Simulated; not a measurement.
# Calculations on C₃H₈S₂

### Relaxation

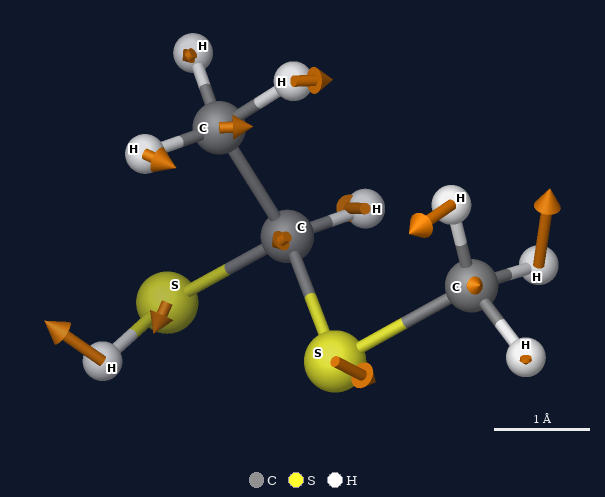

A relaxation of C3H8S2. The starting structure is drawn; orange arrows show the displacements, 3 times their true length. The two geometries are superimposed by the best rigid fit.

A ball-and-stick model, seen at a tilt.

The run was meant to prepare an end point of a later path (torsion) calculation, from a guessed geometry; whether the relaxed structure still is that end point isn't judged here.

The calculation used RKS PBE/def2-SVP. Set-up: no spin polarisation; force threshold 0.015 eV/Å; at most 40 steps.

Question: Which element moves most?

Answer: Hydrogen: up to 0.34 Å, against 0.24 Å for sulfur.

Question: What happened in the run?

Answer: The energy falls by 55.0 kJ/mol in 7 geometry steps. The largest force component goes from 4.1 to 0.014 eV/Å. The largest move after the best rigid fit is that of an H atom, 0.34 Å. Largest moves by element: H 0.34 Å, S 0.24 Å, C 0.12 Å. Some distances before and after: C–H 1.031 → 1.112 Å, C–S 1.775 → 1.826 Å, H–S 1.319 → 1.365 Å, C–H 1.066 → 1.109 Å. Among the angles between lasting bonds that change: C–C–S 105.1° → 113.0°, C–C–H 116.5° → 110.6°, S–C–H 108.5° → 103.2°. Cost: 11 s on 2 threads of Intel(R) Xeon(R) 6975P-C (Granite Rapids), on a shared host, peak memory 0.18 GiB.

### Relaxation

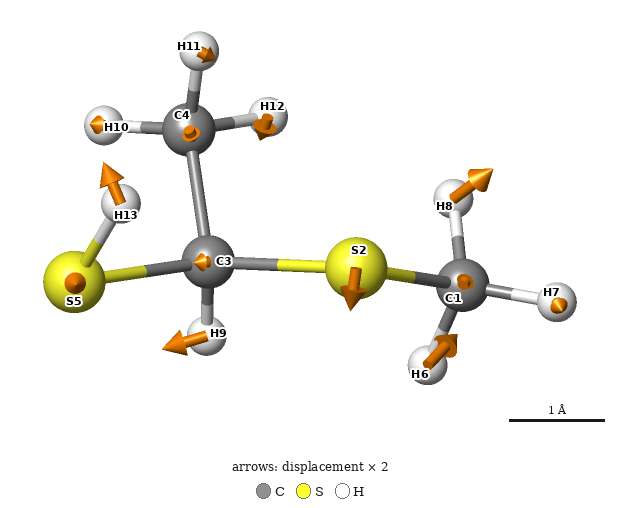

A relaxation of C₃H₈S₂. The starting structure is drawn; orange arrows show the displacements, 2 times their true length. The two geometries are superimposed by the best rigid fit.

A ball-and-stick model, seen from a free direction.

The run was meant to prepare an end point of a later path (torsion) calculation, from a guessed geometry; whether the relaxed structure still is that end point isn't judged here.

The calculation used an electronic-structure code, RKS PBE/def2-SVP. Settings: no spin polarisation; force threshold 0.015 eV/Å; at most 40 steps.

Describe the change and its energy.

The energy falls by 14.1 kcal/mol in 8 accepted moves (9 points after the start). Largest force component: 3.8 eV/Å at the start, 0.0031 eV/Å at the end. The line search rejected the trial step at point 5 of the run, counted from 0. The forces were under the threshold at step 6 (counted from 0), but the run went on from there. The largest moves after the best rigid fit, 0.31 Å, are those of H6 and H8. By element the largest moves are H 0.31 Å, S 0.23 Å, C 0.09 Å. Some distances before and after: C3–H9 1.031 → 1.112 Å, C1–H7 1.046 → 1.108 Å, C1–S2 1.775 → 1.825 Å, S5–H13 1.319 → 1.365 Å. Among the angles between lasting bonds that change: S2–C1–H7 114.0° → 105.9°, C4–C3–S5 105.1° → 113.0°, H6–C1–H8 103.3° → 109.8°. Cost: 13 s on 2 threads of Intel(R) Xeon(R) 6975P-C (Granite Rapids), on a shared host, peak memory 0.18 GiB.

### Path

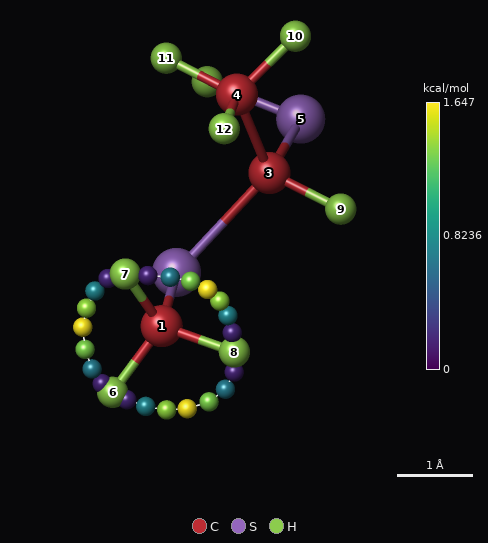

A nudged-elastic-band calculation for C$_{3}$H$_{8}$S$_{2}$. Images are numbered from 0 (start) to 8 (end). The start is drawn whole; smaller spheres mark the moving atoms (H) in the later images, joined by lines and coloured by the energy of the image relative to the start. The picture is a ball-and-stick view, seen from a free direction.

Computed with RKS PBE/def2-SVP.

The input:
```yaml
crystal:
  periodic: [false, false, false]
  atoms:
    - { symbol: C, position_ang: [-1.628105, 0.654131, 1.104633] }
    - { symbol: S, position_ang: [-0.042875, 1.385772, 0.571001] }
    - { symbol: C, position_ang: [0.466467, 0.23992, -0.779709] }
    - { symbol: C, position_ang: [0.632127, -1.212191, -0.345841] }
    - { symbol: S, position_ang: [1.990008, 0.944178, -1.524355] }
    - { symbol: H, position_ang: [-2.051652, 1.358693, 1.847295] }
    - { symbol: H, position_ang: [-1.503781, -0.33425, 1.592063] }
    - { symbol: H, position_ang: [-2.342172, 0.569246, 0.259245] }
    - { symbol: H, position_ang: [-0.278427, 0.320438, -1.601942] }
    - { symbol: H, position_ang: [0.969145, -1.833066, -1.200645] }
    - { symbol: H, position_ang: [1.381355, -1.293387, 0.467991] }
    - { symbol: H, position_ang: [-0.325279, -1.632382, 0.02744] }
    - { symbol: H, position_ang: [2.75369, 0.798396, -0.402375] }
basis:
  gaussian: { orbitals: def2-SVP }
hamiltonian:
  xc: pbe
neb:
  order_check: false
  images: 7
  f_tol: 0.05
  max_iterations: 60
  initial_path: idpp
  final_atoms:
    - { symbol: C, position_ang: [-1.57938542, 0.60962112, 1.19732916] }
    - { symbol: S, position_ang: [0.04653148, 1.30205726, 0.74139629] }
    - { symbol: C, position_ang: [0.47890515, 0.30681803, -0.74836485] }
    - { symbol: C, position_ang: [0.552326, -1.19639562, -0.50400265] }
    - { symbol: S, position_ang: [2.04315083, 1.00277265, -1.41354328] }
    - { symbol: H, position_ang: [-2.30007163, 0.67620874, 0.35638659] }
    - { symbol: H, position_ang: [-1.95550293, 1.24018506, 2.02676788] }
    - { symbol: H, position_ang: [-1.51596604, -0.43754024, 1.55575224] }
    - { symbol: H, position_ang: [-0.26081187, 0.53824749, -1.54620627] }
    - { symbol: H, position_ang: [0.8479914, -1.72274428, -1.43409929] }
    - { symbol: H, position_ang: [1.29600844, -1.42713226, 0.28564881] }
    - { symbol: H, position_ang: [-0.42910105, -1.59994347, -0.1784699] }
    - { symbol: H, position_ang: [2.79642665, 0.67334354, -0.32379373] }
```

Command:
```bash
dft run input.yaml --threads 2 --pin off --max-ram 3072MiB --backend cpu --events-out ev --progress --plain --runs-dir out
```

What moves, how far, and at what cost in energy?

The motion is a rotation about the C–S bond by about 120°. No bond forms or breaks between the ends. Bond angles that change up to the highest image, for instance: S–C–H 105.8° → 110.1°, S–C–H 112.8° → 110.1°. The two ends have the same energy, and the highest point, image 4, lies 1.65 kcal/mol above the start. The band is converged.

Cost: 51 s on 2 threads of Intel(R) Xeon(R) 6975P-C (Granite Rapids), on a shared host, peak memory 0.18 GiB.
